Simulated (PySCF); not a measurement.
C6H10N2

```yaml
atoms:
  - { symbol: C, position_ang: [3.4705, -0.1159, 0.9224] }
  - { symbol: C, position_ang: [2.8177, -0.3939, -0.0419] }
  - { symbol: C, position_ang: [1.9414, -0.6395, -1.1768] }
  - { symbol: N, position_ang: [0.6786, 0.0674, -1.0743] }
  - { symbol: N, position_ang: [-0.2909, -0.6127, -0.4277] }
  - { symbol: C, position_ang: [-1.2861, -0.0416, 0.1128] }
  - { symbol: C, position_ang: [-1.4994, 1.4496, 0.2014] }
  - { symbol: C, position_ang: [-2.3462, -0.9180, 0.7011] }
  - { symbol: H, position_ang: [4.0682, 0.0955, 1.7585] }
  - { symbol: H, position_ang: [2.4444, -0.3244, -2.0992] }
  - { symbol: H, position_ang: [1.7066, -1.7055, -1.2381] }
  - { symbol: H, position_ang: [0.7792, 1.0601, -0.8636] }
  - { symbol: H, position_ang: [-2.3652, 1.6721, 0.8180] }
  - { symbol: H, position_ang: [-1.6594, 1.8726, -0.7914] }
  - { symbol: H, position_ang: [-0.6261, 1.9385, 0.6392] }
  - { symbol: H, position_ang: [-2.4568, -0.7127, 1.7657] }
  - { symbol: H, position_ang: [-3.3040, -0.7236, 0.2188] }
  - { symbol: H, position_ang: [-2.0811, -1.9616, 0.5635] }
```

Geometry: GFN2-xTB.

Method: PBE0/pcSseg-1, SCF density, gas phase, non-relativistic in PySCF 2.14.0.

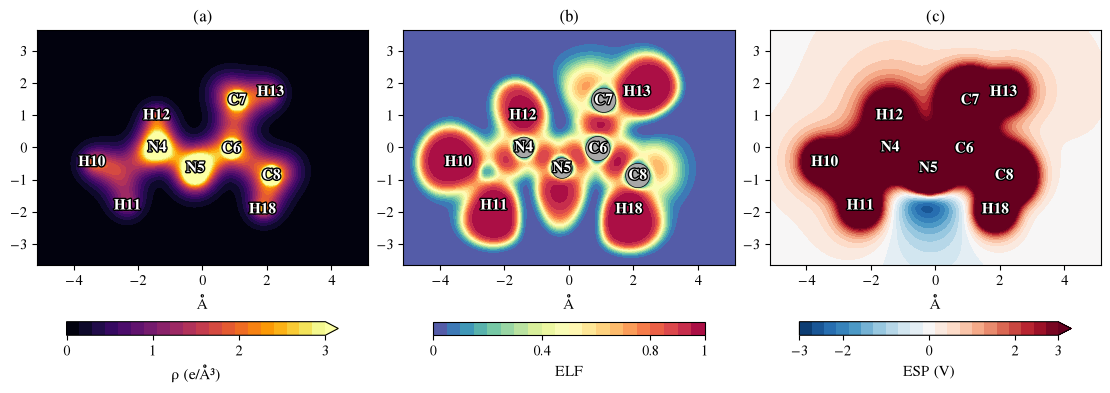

Figure 1. (a) electron density; (b) electron localisation function; (c) electrostatic potential on the plane of atoms N5, C6 and C8. Grey discs cover the atomic cores in the ELF map.

**What does the map show?**

The plane passes through N, C and H nuclei. C–N (1.27 Å): the density is about 2.8 e/Å³ at the midpoint; the ELF peaks at about 0.90 between the atoms: a multiple bond. N–N (1.35 Å): ρ is about 2.5 e/Å³ halfway; the ELF peaks at about 0.90 between the atoms; localised, covalent bonding. N–H (1.02 Å): ρ is about 2.9 e/Å³ halfway; the ELF climbs to about 1 towards the hydrogen, as it does in any bond to H: an ordinary covalent bond to hydrogen. The ELF also peaks beside N5, away from the bonds: lone-pair regions. In this plane, outside the dense part of the molecule, the potential is most negative (−2.5 V) near N5.

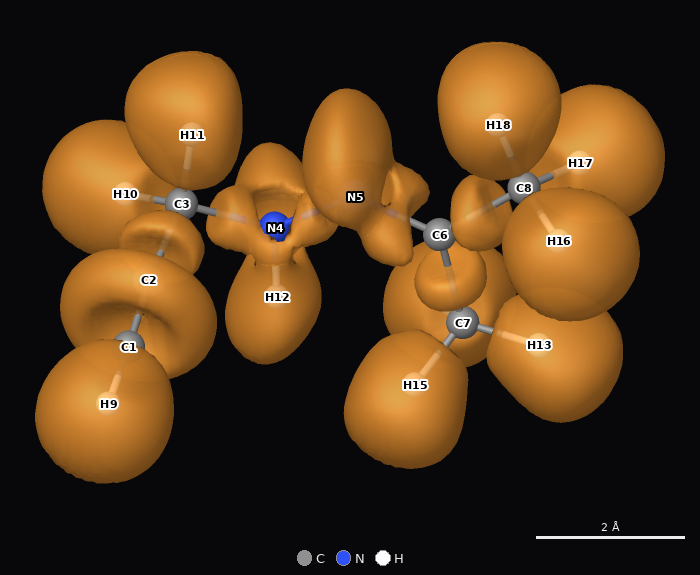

Figure 2. Isosurface of the ELF at 0.75 (orange), seen at a tilt. Only the valence region is drawn (cores and ρ < 0.01 e/Å³ removed).

**What do the ELF domains correspond to?**

The ELF exceeds this value in four regions between bonded C–C atoms (shared pairs), nine regions around hydrogen nuclei, one region on N in which the atom's valence shell and bonds are merged and one joined region spread over several atoms (H, N), in which their bonds and any lone pairs are merged. Profiles from the grid: C–C (1.20 Å): the ELF peaks at about 0.85 between the atoms; a multiple bond.

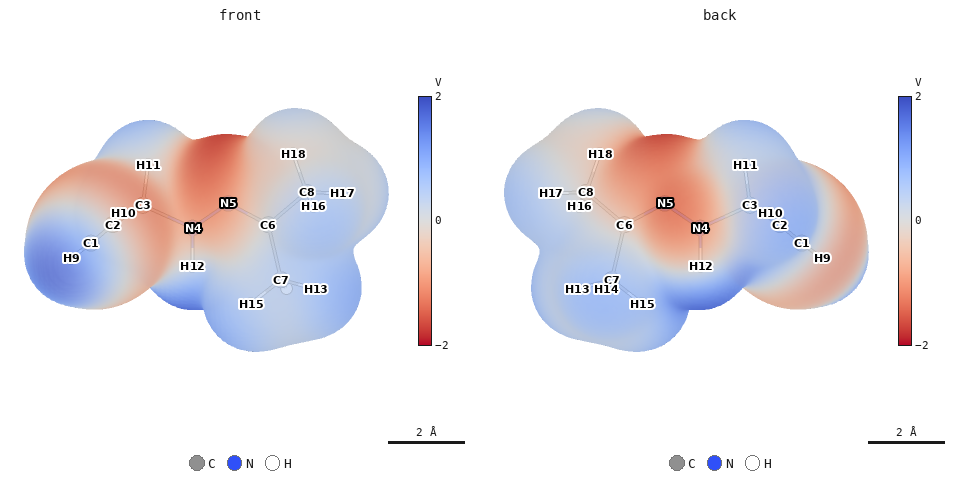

Figure 3. The electrostatic potential painted on the density surface at 0.002 e/bohr³, seen from the front and from behind; red is negative and blue positive.

**Which sites attract a positive test charge, and which a negative one?**

A positive charge is drawn to the negative regions and a negative charge to the positive ones. The most negative region (about −1.6 V, or −37 kcal/mol for a unit charge) lies over N5, the most positive (about +1.5 V, or +35 kcal/mol for a unit charge) over H9 and H12. N5 is a likely acceptor of a hydrogen bond.

**What dipole moment does the calculation give?**

Its dipole moment is 1.80 D.

Timing: the PBE0/pcSseg-1 NMR shielding run behind this (18 atoms in its input) needed 1.9 min (wall time) on one thread (processor not recorded).
